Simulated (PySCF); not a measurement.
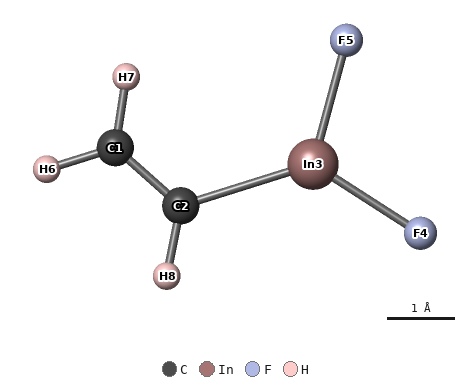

Figure 1. The input geometry (ball-and-stick view, seen on its broad side; atoms are numbered from 1 in the order of the input). Sticks mark near contacts. Bond lengths as drawn: C–C 1.33 Å, C–H 1.09 Å, C–In 2.10 Å and F–In 1.94 Å.

## Run report: C2H3F2In, polarizability calculation

- system: C2H3F2In
- method: PBE0/def2-SVP, RKS, core potentials def2-svp (PySCF 2.14.0)

The run did not end well. The geometry comes from this level: PBE0-D4/def2-TZVP.

The input (run.py):
```python
import numpy
from pyscf import gto, dft
from pyscf.prop.polarizability import rks

molecule = gto.M(
    atom=[
    ('C', (0.046500, 0.937600, 1.199900)),
    ('C', (-0.561400, -0.067600, 0.580500)),
    ('In', (0.154000, -0.799000, -1.252300)),
    ('F', (-0.524700, -2.232000, -2.367400)),
    ('F', (1.723600, -0.057900, -2.128300)),
    ('H', (-0.324800, 1.318600, 2.148900)),
    ('H', (0.930100, 1.428000, 0.803500)),
    ('H', (-1.443200, -0.527800, 1.015100)),
],
    ecp={'In': 'def2-svp'},
    spin=0,
    charge=0,
    verbose=3,
    basis='def2-svp',
    max_memory=1860,
)

mf = dft.RKS(molecule, xc='pbe0')
mf.conv_tol = 0.001
mf.grids.level = 4
mf.kernel()

e_final = mf.e_tot
print('Final energy', e_final)
pol = rks.Polarizability(mf)
alpha = pol.polarizability()
print('isotropic polarizability %.4f bohr^3' % (numpy.trace(alpha) / 3))
alpha_w = pol.polarizability_with_freq(freq=0.0774)
```

Launch command:
```bash
OMP_NUM_THREADS=1 python run.py
```

The program's output:
```
converged SCF energy = -467.343970224783
Final energy -467.3439702247833
isotropic polarizability 46.0616 bohr^3
```

What the run reported:

- outcome: stopped at the time limit
- basis functions: 97
- hardware: 1 thread of Arm Neoverse V1, 24 GiB of memory available, shared host
- wall time: 14 min
- peak memory: 0.57 GiB

Diagnosis:

The run was cut off by its time limit, so the output is incomplete.
